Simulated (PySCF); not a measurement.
## CH2SSi: single-point calculation

The run: single-point calculation of CH2SSi. Method and program: RKS r2SCAN-D4/def2-TZVPP, density fitting (PySCF 2.14.0).

The geometry comes from this level: PBE0-D4/def2-TZVP.

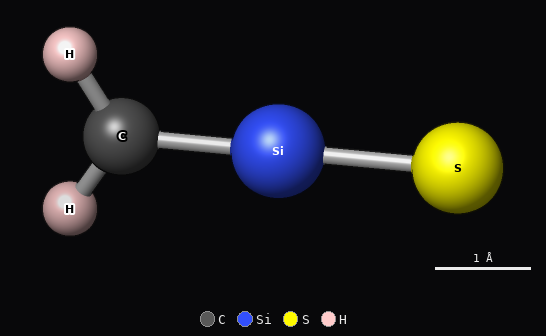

**Figure 1.** The structure as given in the input (ball-and-stick view, seen at an oblique angle).

The input
```python
import json, numpy as np
from pyscf import gto, scf, dft, mp, cc
EV, BOHR = 27.211386245988, 0.529177210903
mol = gto.M(atom="""
C -0.500935 0.533253 -0.445557
Si 0.481489 -0.515558 0.427409
S 1.607235 -1.713885 1.423088
H -0.563478 1.580755 -0.179819
H -1.087272 0.173395 -1.281311
""", basis="def2-tzvpp", charge=0, spin=0, max_memory=4335, verbose=0)
def mean_field(mol, dm=None):
    mf = dft.RKS(mol, xc="r2scan").density_fit()
    mf.conv_tol = 1e-9; mf.grids.level = 4
    mf.kernel(dm0=dm)
    if not mf.converged: mf = mf.newton().run(mf.mo_coeff, mf.mo_occ)
    assert mf.converged
    return mf
def d4(mol):
    from pyscf.dispersion.dftd4 import DFTD4Dispersion
    real = gto.M(atom=[(mol.atom_pure_symbol(i), mol.atom_coord(i)) for i in range(5)], unit='B', charge=mol.charge, spin=None, basis='def2-svp', verbose=0)
    r = DFTD4Dispersion(real, xc="r2scan", atm=True).get_dispersion(grad=True); return r["energy"], r["gradient"]
def energy_and_gradient(mol, dm=None):
    mf = mean_field(mol, dm); e, g = d4(mol)
    return mf, (mf.e_tot + e) * EV, (mf.nuc_grad_method().kernel()[:5] + g) * EV / BOHR
out = {}
mf = mean_field(mol); e = d4(mol)[0]
out.update(energy=(mf.e_tot + e) * EV, converged=True, dispersion=e * EV)
out['s2'] = mf.spin_square()[0]; out['nelec'] = mol.nelec
print(f"Total energy {out['energy']:.6f} eV, <S^2> {out['s2']:.4f}")
json.dump(out, open("out.json", "w"), default=float)
```

Run as:
```bash
OMP_NUM_THREADS=2 python run.py
```

Log
```
Total energy -19780.174305 eV, <S^2> 0.0000
```

Summary

```tsv
quantity	value
outcome	converged
total energy	−19780.1743 eV
dispersion energy	−0.0240 eV
hardware	2 threads of Arm Neoverse V1, 23 GiB of memory available, shared host
wall time	18 s (CPU time 35 s)
peak memory	0.55 GiB
```
